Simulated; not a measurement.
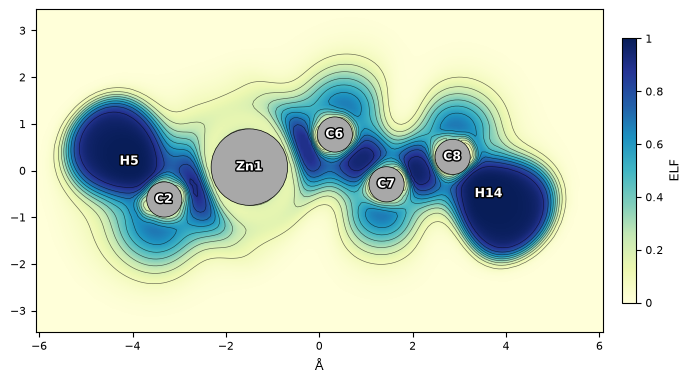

C$_{4}$H$_{10}$Zn. ELF on the plane of atoms Zn1, C6 and C7. Grey discs cover the atomic cores.

Geometry: PBE-D4/def2-SVP.

Method: RKS PBE0-D4/def2-TZVP.

```tsv
atom	x (Å)	y (Å)	z (Å)
Zn	0.4308	0.4800	1.4958
C	0.4441	0.4905	3.4456
H	0.6542	-0.5200	3.8550
H	-0.5335	0.8201	3.8561
H	1.2208	1.1785	3.8410
C	0.4187	0.4710	-0.4629
C	-0.5109	-0.5711	-1.1073
C	-0.4916	-0.5455	-2.6390
H	1.4635	0.3143	-0.8185
H	0.1417	1.4915	-0.8157
H	-1.5568	-0.4175	-0.7576
H	-0.2366	-1.5931	-0.7607
H	0.5301	-0.7405	-3.0282
H	-1.1703	-1.3062	-3.0787
H	-0.8041	0.4479	-3.0250
```

**Interpret the plot.**

Atoms in the plane: Zn, C and H.
C–C (1.53 Å): the ELF peaks at about 0.95 between the atoms (a shared electron pair).
C–Zn (1.95 Å): the ELF peaks at about 0.90 in the valence shell of C, 0.6 Å from its nucleus, and is about 0.45 at the midpoint.
C–H (1.11 Å): the ELF climbs to about 1 towards the hydrogen, as it does in any bond to H; an ordinary covalent bond to hydrogen.

Timing: the PBE0-D4/def2-TZVP single point behind this (15 atoms in its input) took 1.8 s on 4 threads of Intel Xeon 6975P-C. The command was `dft run in.yaml --threads 4 --pin off --events-out ev --progress --plain --max-ram 8704MiB`. The host was shared with other jobs. The program was a development build.
